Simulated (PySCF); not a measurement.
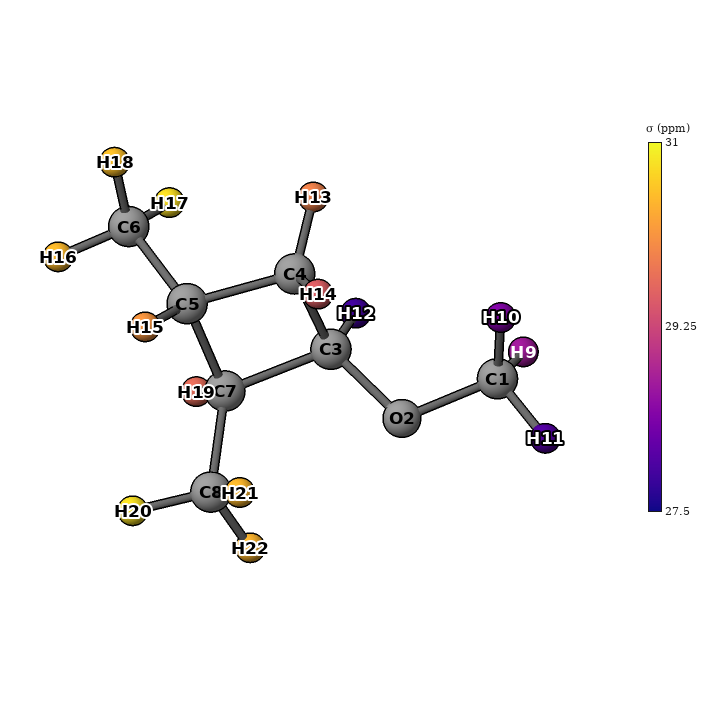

Atoms are coloured by their isotropic NMR shieldings (H only, the others grey). The geometry was computed by an optimisation with GFN2-xTB. No frequency run is at hand to confirm it as a minimum. Method: GIAO PBE0/pcSseg-1 NMR shielding, non-relativistic, gas phase (PySCF 2.14.0).

Which H atom is the most shielded (lowest chemical shift)?

H20 (30.81 ppm).

Which H atom is the least shielded (highest chemical shift)?

H12 (27.86 ppm).

How wide is the range of H shifts?

2.95 ppm.

List the isotropic NMR shieldings of the H atoms.

```json
{"atom": "H9", "σ (ppm)": "28.73"}
{"atom": "H10", "σ (ppm)": "28.42"}
{"atom": "H11", "σ (ppm)": "28.02"}
{"atom": "H12", "σ (ppm)": "27.86"}
{"atom": "H13", "σ (ppm)": "29.95"}
{"atom": "H14", "σ (ppm)": "29.54"}
{"atom": "H15", "σ (ppm)": "30.13"}
{"atom": "H16", "σ (ppm)": "30.48"}
{"atom": "H17", "σ (ppm)": "30.78"}
{"atom": "H18", "σ (ppm)": "30.53"}
{"atom": "H19", "σ (ppm)": "29.71"}
{"atom": "H20", "σ (ppm)": "30.81"}
{"atom": "H21", "σ (ppm)": "30.46"}
{"atom": "H22", "σ (ppm)": "30.44"}
```

Cost: the PBE0/pcSseg-1 NMR shielding run behind this (22 atoms in its input) took 36 s of wall time on one thread (processor not recorded).
